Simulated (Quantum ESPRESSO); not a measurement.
**Carriers in AlGaP2 ([001] superlattice of 2 + 2 monolayers, cell built by hand)**

Wanted: the gap, valleys, effective masses and constant-relaxation-time transport of AlGaP2 ([001] superlattice of 2 + 2 monolayers, cell built by hand).

Calculated with Quantum ESPRESSO 7.5; DFT PBEsol, scalar-relativistic, plane waves, GBRV ultrasoft pseudopotentials.

The structure was built from a prototype and need not be the compound's stable phase.

## Step 1: The structure

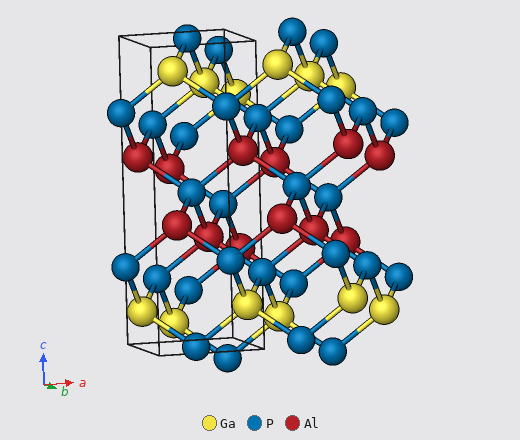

The starting structure, seen from a free direction (gallium yellow, phosphorus blue, aluminium red). 2×2×1 cells are drawn. Some periodic images of atoms are drawn too.

Structure file:

```cif
data_structure
_symmetry_space_group_name_H-M 'P-4m2'
_symmetry_Int_Tables_number 115
_cell_length_a 3.8587
_cell_length_b 3.8587
_cell_length_c 10.9140
_cell_angle_alpha 90.000
_cell_angle_beta 90.000
_cell_angle_gamma 90.000
_cell_volume 162.50
loop_
_atom_site_label
_atom_site_type_symbol
_atom_site_symmetry_multiplicity
_atom_site_Wyckoff_symbol
_atom_site_fract_x
_atom_site_fract_y
_atom_site_fract_z
_atom_site_occupancy
Ga1 Ga 2 g 0.50000 0.00000 0.87500 1
P1 P 1 b 0.50000 0.50000 0.00000 1
P2 P 2 e 0.00000 0.00000 0.25000 1
Al1 Al 2 g 0.50000 0.00000 0.37500 1
P3 P 1 c 0.50000 0.50000 0.50000 1
```

## Step 2: A first look on a coarse mesh

A coarse mesh with broad smearing shows cheaply whether there is a gap and how far the cell is from rest. The later settings follow from it.

probe.in reads:

```
&control
   calculation = 'scf'
   prefix = 'x'
   outdir = './tmp'
   pseudo_dir = './pseudo'
   tprnfor = .true.
   tstress = .true.
   verbosity = 'high'
/
&system
   ibrav = 0
   nat = 8
   ntyp = 3
   ecutwfc = 45.0
   ecutrho = 270.0
   occupations = 'smearing'
   smearing = 'gaussian'
   degauss = 0.01
/
&electrons
   conv_thr = 1.0d-07
   mixing_beta = 0.7
   electron_maxstep = 100
/
ATOMIC_SPECIES
 Ga     69.7230  Ga.upf
 P      30.9738  P.upf
 Al     26.9815  Al.upf
CELL_PARAMETERS angstrom
     3.858682000    0.000000000    0.000000000
     0.000000000    3.858682000    0.000000000
     0.000000000    0.000000000   10.914000000
ATOMIC_POSITIONS crystal
 Ga     0.500000000   0.000000000   0.875000000
 P      0.500000000   0.500000000   0.000000000
 Ga     0.000000000   0.500000000   0.125000000
 P      0.000000000   0.000000000   0.250000000
 Al     0.500000000   0.000000000   0.375000000
 P      0.500000000   0.500000000   0.500000000
 Al     0.000000000   0.500000000   0.625000000
 P      0.000000000   0.000000000   0.750000000
K_POINTS automatic
 6 6 2 0 0 0
```

Launch:

```console
$ OMP_NUM_THREADS=1 mpirun -n 4 pw.x -nk 4 -in probe.in > probe.out
```

The log of the run:

```text
Program PWSCF v.7.5

     This program is part of the open-source Quantum ESPRESSO suite
     for quantum simulation of materials; please cite
         "P. Giannozzi et al., J. Phys.:Condens. Matter 21 395502 (2009);
         "P. Giannozzi et al., J. Phys.:Condens. Matter 29 465901 (2017);
         "P. Giannozzi et al., J. Chem. Phys. 152 154105 (2020);
     in publications or presentations arising from this work. More details at

     Message from routine setup:
     using ibrav=0 with symmetry is DISCOURAGED, use correct ibrav instead

     G-vector sticks info
     --------------------
     sticks:   dense  smooth     PW     G-vecs:    dense   smooth      PW
     Sum        1137     761    225                81995    44753    7265

     Using Slab Decomposition

     bravais-lattice index     =            0
     lattice parameter (alat)  =       7.2919  a.u.
     unit-cell volume          =    1096.6260 (a.u.)^3
     number of atoms/cell      =            8
     number of atomic types    =            3
     number of electrons       =        64.00
     number of Kohn-Sham states=           38
     kinetic-energy cutoff     =      45.0000  Ry
     charge density cutoff     =     270.0000  Ry
     scf convergence threshold =      1.0E-07
     mixing beta               =       0.7000
     number of iterations used =            8  plain     mixing
     Exchange-correlation= SLA  PW   PSX  PSC
                           (   1   4  10   8   0   0   0)

     celldm(1)=   7.291852  celldm(2)=   0.000000  celldm(3)=   0.000000
     celldm(4)=   0.000000  celldm(5)=   0.000000  celldm(6)=   0.000000

     crystal axes: (cart. coord. in units of alat)
               a(1) = (   1.000000   0.000000   0.000000 )
               a(2) = (   0.000000   1.000000   0.000000 )
               a(3) = (   0.000000   0.000000   2.828427 )

     reciprocal axes: (cart. coord. in units 2 pi/alat)
               b(1) = (  1.000000  0.000000  0.000000 )
               b(2) = (  0.000000  1.000000  0.000000 )
               b(3) = (  0.000000  0.000000  0.353553 )

     PseudoPot. # 1 for Ga read from file:
     ./pseudo/Ga.upf
     Pseudo is Ultrasoft + core correction, Zval = 19.0
     Using radial grid of  871 points,  6 beta functions with:
                l(1) =   0
                l(2) =   0
                l(3) =   1
                l(4) =   1
                l(5) =   2
                l(6) =   2
     Q(r) pseudized with  8 coefficients,  rinner =    1.250   1.250   1.250
                                                       1.250   1.250

     PseudoPot. # 2 for P  read from file:
     ./pseudo/P.upf
     Pseudo is Ultrasoft + core correction, Zval =  5.0
     Using radial grid of  903 points,  6 beta functions with:
                l(1) =   0
                l(2) =   0
                l(3) =   1
                l(4) =   1
                l(5) =   2
                l(6) =   2
     Q(r) pseudized with  8 coefficients,  rinner =    1.300   1.300   1.300
                                                       1.300   1.300

     PseudoPot. # 3 for Al read from file:
     ./pseudo/Al.upf
     Pseudo is Ultrasoft + core correction, Zval =  3.0
     Using radial grid of  893 points,  3 beta functions with:
                l(1) =   0
                l(2) =   1
                l(3) =   2
     Q(r) pseudized with  8 coefficients,  rinner =    0.900   0.900   0.900
                                                       0.900   0.900

     atomic species   valence    mass     pseudopotential
     Ga               19.00    69.72300     Ga( 1.00)
     P                 5.00    30.97380     P ( 1.00)
     Al                3.00    26.98150     Al( 1.00)

      8 Sym. Ops. (no inversion) found

                                    s                        frac. trans.

      isym =  1     identity

 cryst.   s( 1) = (     1          0          0      )
                  (     0          1          0      )
                  (     0          0          1      )

 cart.    s( 1) = (  1.0000000  0.0000000  0.0000000 )
                  (  0.0000000  1.0000000  0.0000000 )
                  (  0.0000000  0.0000000  1.0000000 )

      isym =  2     180 deg rotation - cart. axis [0,0,1]

 cryst.   s( 2) = (    -1          0          0      )
                  (     0         -1          0      )
                  (     0          0          1      )

 cart.    s( 2) = ( -1.0000000  0.0000000  0.0000000 )
                  (  0.0000000 -1.0000000  0.0000000 )
                  (  0.0000000  0.0000000  1.0000000 )

      isym =  3     180 deg rotation - cart. axis [1,1,0]

 cryst.   s( 3) = (     0          1          0      )
                  (     1          0          0      )
                  (     0          0         -1      )

 cart.    s( 3) = (  0.0000000  1.0000000  0.0000000 )
                  (  1.0000000  0.0000000  0.0000000 )
                  (  0.0000000  0.0000000 -1.0000000 )

      isym =  4     180 deg rotation - cart. axis [1,-1,0]

 cryst.   s( 4) = (     0         -1          0      )
                  (    -1          0          0      )
                  (     0          0         -1      )

 cart.    s( 4) = (  0.0000000 -1.0000000  0.0000000 )
                  ( -1.0000000  0.0000000  0.0000000 )
                  (  0.0000000  0.0000000 -1.0000000 )

      isym =  5     inv. 180 deg rotation - cart. axis [0,1,0]

 cryst.   s( 5) = (     1          0          0      )
[...]
cart.    s( 5) = (  1.0000000  0.0000000  0.0000000 )
[...]
isym =  6     inv. 180 deg rotation - cart. axis [1,0,0]

 cryst.   s( 6) = (    -1          0          0      )
[...]
cart.    s( 6) = ( -1.0000000  0.0000000  0.0000000 )
[...]
isym =  7     inv.  90 deg rotation - cart. axis [0,0,-1]

 cryst.   s( 7) = (     0          1          0      )
                  (    -1          0          0      )
                  (     0          0         -1      )

 cart.    s( 7) = (  0.0000000 -1.0000000  0.0000000 )
                  (  1.0000000  0.0000000  0.0000000 )
                  (  0.0000000  0.0000000 -1.0000000 )

      isym =  8     inv.  90 deg rotation - cart. axis [0,0,1]

 cryst.   s( 8) = (     0         -1          0      )
                  (     1          0          0      )
                  (     0          0         -1      )

 cart.    s( 8) = (  0.0000000  1.0000000  0.0000000 )
                  ( -1.0000000  0.0000000  0.0000000 )
                  (  0.0000000  0.0000000 -1.0000000 )

   Cartesian axes

[...]
occupation numbers
[...]
k = 0.1667 0.3333 0.0000 (  5601 PWs)   bands (ev):

[...]
occupation numbers
[...]
k = 0.1667 0.3333-0.1768 (  5602 PWs)   bands (ev):

[...]
occupation numbers
[...]
k = 0.1667-0.5000 0.0000 (  5588 PWs)   bands (ev):

[...]
occupation numbers
[...]
k = 0.1667-0.5000-0.1768 (  5604 PWs)   bands (ev):

[...]
occupation numbers
[...]
k = 0.3333 0.3333 0.0000 (  5571 PWs)   bands (ev):

[...]
occupation numbers
[...]
k = 0.3333 0.3333-0.1768 (  5592 PWs)   bands (ev):

[...]
occupation numbers
[...]
k = 0.3333-0.5000 0.0000 (  5592 PWs)   bands (ev):

[...]
occupation numbers
[...]
k = 0.3333-0.5000-0.1768 (  5600 PWs)   bands (ev):

[...]
occupation numbers
[...]
0.0000   0.0000   0.0000   0.0000   0.0000   0.0000

          k =-0.5000-0.5000 0.0000 (  5544 PWs)   bands (ev):

[...]
7.7162   7.7599   8.2926   8.2926  10.6736  10.7462

     occupation numbers
[...]
0.0000   0.0000   0.0000   0.0000   0.0000   0.0000

          k =-0.5000-0.5000-0.1768 (  5600 PWs)   bands (ev):

   -87.3498 -87.3497 -87.3496 -87.3496 -87.3470 -87.3469  -8.0951  -8.0298
    -8.0067  -7.9352  -7.9240  -7.9240  -7.9104  -7.9104  -7.8754  -7.8754
    -3.1230  -3.0279  -3.0092  -2.9351  -0.1820  -0.1820   0.8665   0.8665
     3.2887   3.2887   3.3786   3.3786   3.3844   3.4312   3.4558   3.4935
     8.5487   8.8277   8.9178   9.1912   9.1912   9.2035

     occupation numbers
     1.0000   1.0000   1.0000   1.0000   1.0000   1.0000   1.0000   1.0000
     1.0000   1.0000   1.0000   1.0000   1.0000   1.0000   1.0000   1.0000
     1.0000   1.0000   1.0000   1.0000   1.0000   1.0000   1.0000   1.0000
     1.0000   1.0000   1.0000   1.0000   1.0000   1.0000   1.0000   1.0000
     0.0000   0.0000   0.0000   0.0000   0.0000   0.0000

     the Fermi energy is     6.9524 ev

!    total energy              =    -905.51477471 Ry
     estimated scf accuracy    <       0.00000004 Ry
     smearing contrib. (-TS)   =      -0.00000000 Ry
     internal energy E=F+TS    =    -905.51477471 Ry

     The total energy is F=E-TS. E is the sum of the following terms:
     one-electron contribution =   -1049.67190617 Ry
     hartree contribution      =     547.09729423 Ry
     xc contribution           =    -128.08507691 Ry
     ewald contribution        =    -274.85508585 Ry

     convergence has been achieved in  14 iterations

     Forces acting on atoms (cartesian axes, Ry/au):

     atom    1 type  1   force =     0.00000000    0.00000000    0.00233006
     atom    2 type  2   force =     0.00000000    0.00000000    0.00000000
     atom    3 type  1   force =     0.00000000    0.00000000   -0.00233006
     atom    4 type  2   force =     0.00000000    0.00000000   -0.00108647
     atom    5 type  3   force =     0.00000000    0.00000000   -0.00149221
     atom    6 type  2   force =     0.00000000    0.00000000    0.00000000
     atom    7 type  3   force =     0.00000000    0.00000000    0.00149221
     atom    8 type  2   force =     0.00000000    0.00000000    0.00108647
     The non-local contrib.  to forces
     atom    1 type  1   force =     0.00000000    0.00000000   -0.02915295
     atom    2 type  2   force =     0.00000000    0.00000000    0.00000000
     atom    3 type  1   force =     0.00000000    0.00000000    0.02915295
     atom    4 type  2   force =     0.00000000    0.00000000   -0.05705821
     atom    5 type  3   force =     0.00000000    0.00000000    0.00534058
     atom    6 type  2   force =     0.00000000    0.00000000    0.00000000
     atom    7 type  3   force =     0.00000000    0.00000000   -0.00534058
     atom    8 type  2   force =     0.00000000    0.00000000    0.05705821
     The ionic contribution  to forces
[...]
The local contribution  to forces
[...]
The core correction contribution to forces
[...]
The Hubbard contrib.    to forces
[...]
The SCF correction term to forces
     atom    1 type  1   force =    -0.00000000    0.00000000    0.00108520
     atom    2 type  2   force =    -0.00000000   -0.00000000    0.00000000
     atom    3 type  1   force =     0.00000000    0.00000000   -0.00108520
     atom    4 type  2   force =    -0.00000000    0.00000000   -0.00000413
     atom    5 type  3   force =     0.00000000    0.00000000    0.00002221
     atom    6 type  2   force =     0.00000000   -0.00000000    0.00000000
     atom    7 type  3   force =    -0.00000000   -0.00000000   -0.00002221
     atom    8 type  2   force =     0.00000000    0.00000000    0.00000413

     Total force =     0.004204     Total SCF correction =     0.001535
     SCF correction compared to forces is large: reduce conv_thr to get better values

     Computing stress (Cartesian axis) and pressure

          total   stress  (Ry/bohr**3)                   (kbar)     P=       -3.37
  -0.00001903   0.00000000   0.00000000           -2.80        0.00        0.00
   0.00000000  -0.00001903   0.00000000            0.00       -2.80        0.00
   0.00000000   0.00000000  -0.00003071            0.00        0.00       -4.52

     kinetic stress (kbar)   6163.39      0.00      0.00
                                0.00   6163.39      0.00
                                0.00      0.00   6159.70

     local   stress (kbar) -39819.58     -0.00     -0.00
                               -0.00 -39819.58      0.00
                               -0.00      0.00  25143.35

     nonloc. stress (kbar)   4289.74      0.00      0.00
                                0.00   4289.74      0.00
                                0.00      0.00   4287.85

     hartree stress (kbar)  35205.67      0.00     -0.00
                                0.00  35205.67     -0.00
                               -0.00     -0.00   2978.13

     exc-cor stress (kbar)   -322.14      0.00     -0.00
                                0.00   -322.14     -0.00
                               -0.00     -0.00   -322.16

     corecor stress (kbar)  -4140.42     -0.00     -0.00
                               -0.00  -4140.42      0.00
                               -0.00      0.00  -4140.29

     ewald   stress (kbar)  -1379.44     -0.00     -0.00
                               -0.00  -1379.44     -0.00
                               -0.00     -0.00 -34111.10

     hubbard stress (kbar)      0.00      0.00      0.00
                                0.00      0.00      0.00
                                0.00      0.00      0.00

     DFT-D   stress (kbar)      0.00      0.00      0.00
[...]
XDM     stress (kbar)      0.00      0.00      0.00
[...]
dft-nl  stress (kbar)      0.00      0.00      0.00
                                0.00      0.00      0.00
                                0.00      0.00      0.00

     TS-vdW  stress (kbar)      0.00      0.00      0.00
                                0.00      0.00      0.00
                                0.00      0.00      0.00

     MDB     stress (kbar)      0.00      0.00      0.00
                                0.00      0.00      0.00
                                0.00      0.00      0.00

     3D-RISM stress (kbar)      0.00      0.00      0.00
                                0.00      0.00      0.00
                                0.00      0.00      0.00

     Writing all to output data dir ./tmp/x.save/ :
     XML data file, charge density, pseudopotentials, collected wavefunctions

   JOB DONE.
```

The job ended after 30 s (4 MPI ranks of Arm Neoverse V2, shared host; peak memory 0.19 GiB).

A gap read on the k-mesh alone can miss the band edges.

Numbers from this step:

```
free energy                  : -12320.1561 eV
energy per atom              : -1540.0195 eV
volume per atom              : 20.31 Å³
pressure                     : -0.3373 GPa
gap on the ground-state mesh : 1.419 eV
```

Force by atom:

```csv
atom,x (eV/Å),y (eV/Å),z (eV/Å),size
Ga1,0.0000,0.0000,0.0599,0.0599
P2,0.0000,0.0000,0.0000,0.0000
Ga3,0.0000,0.0000,-0.0599,0.0599
P4,0.0000,0.0000,-0.0279,0.0279
Al5,0.0000,0.0000,-0.0384,0.0384
P6,0.0000,0.0000,0.0000,0.0000
Al7,0.0000,0.0000,0.0384,0.0384
P8,0.0000,0.0000,0.0279,0.0279
```

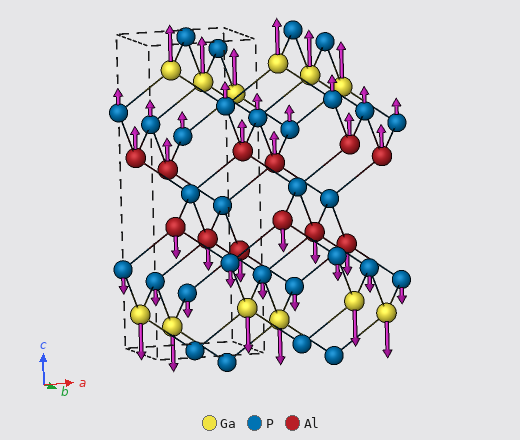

Force as arrows, the longest 0.0599 eV/Å. 2×2×1 cells are drawn. Some periodic images of atoms are drawn too.

The cell starts near rest (-0.3 GPa), and the mesh shows a gap of 1.42 eV.

[end of part 1 of 7]

[Launcher and loader lines and one remark on files are left out of these logs.]

[Logs are printed without paths, hosts, clocks, repeated set-up lines and the standing remarks that a program may print on its own settings, such as how far it seeks lower states.]

[Hosts, paths, dates, database ids (printed as entryN), source tags and the programs' standing remarks are cut or masked in the printed files.]
